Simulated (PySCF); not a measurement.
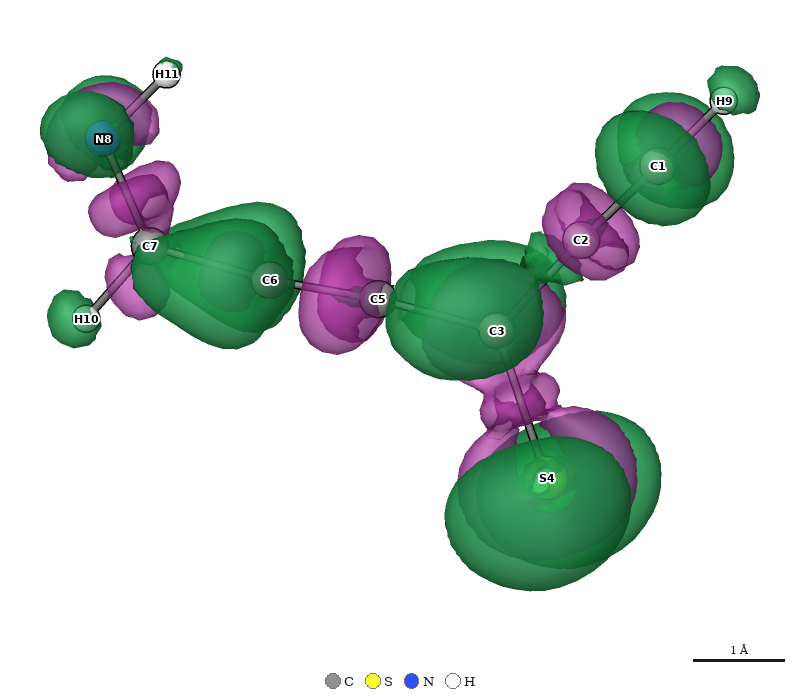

*C6H3NS, charge −1, doublet, SMILES `C#C[C]([S-])C#CC=N`. Fukui function f⁻ = ρ(N) − ρ(N−1) at fixed geometry, surfaces at ±0.02 e/Å³ (green positive, purple negative).*

Method: HF/6-31+G*; geometry: GFN2-xTB; program: PySCF. No frequency check shows the geometry to be a minimum. GFN2-xTB bond lengths at metals and heavier atoms can be off by up to 0.1 Å and shapes distorted, which carries into these values. GFN2-xTB doesn't know the spin state, so this open-shell geometry is rough.

Coordinates in Å:

```
C1      -2.1474   -2.2975    0.0000
C2      -1.5806   -1.2324    0.0000
C3      -0.9922    0.0382    0.0000
S4      -2.0074    1.4202    0.0000
C5       0.3732    0.1407    0.0000
C6       1.5855    0.3374    0.0000
C7       2.9659    0.4172    0.0000
N8       3.8225   -0.5523    0.0000
H9      -2.6248   -3.2323    0.0000
H10      3.3979    1.4201    0.0000
H11      3.3621   -1.4659    0.0000
```

> On which atoms does the density change most on removal of an electron?

f⁻ (Hirshfeld-condensed) is largest on S4 (0.40); the vertical detachment energy is 2.31 eV (to the singlet neutral species, which needn't be its lowest state). Condensed values hint at sites of electrophilic attack but needn't mark the atom that reacts. Orbital relaxation makes it negative in places (0.32 e in all).

| atom | f⁻ | charge |
| --- | --- | --- |
| C1 | +0.14 | −0.17 |
| C2 | +0.02 | −0.09 |
| C3 | +0.13 | −0.09 |
| S4 | +0.40 | −0.46 |
| C5 | +0.02 | −0.07 |
| C6 | +0.10 | −0.12 |
| C7 | +0.05 | +0.03 |
| N8 | +0.07 | −0.29 |
| H9 | +0.04 | +0.08 |
| H10 | +0.03 | +0.06 |
| H11 | +0.02 | +0.12 |

Run time: 25 s on 1 thread of Intel(R) Xeon(R) Processor @ 2.50GHz (Skylake/Cascade Lake), with other jobs on the host, peak memory 0.32 GiB.
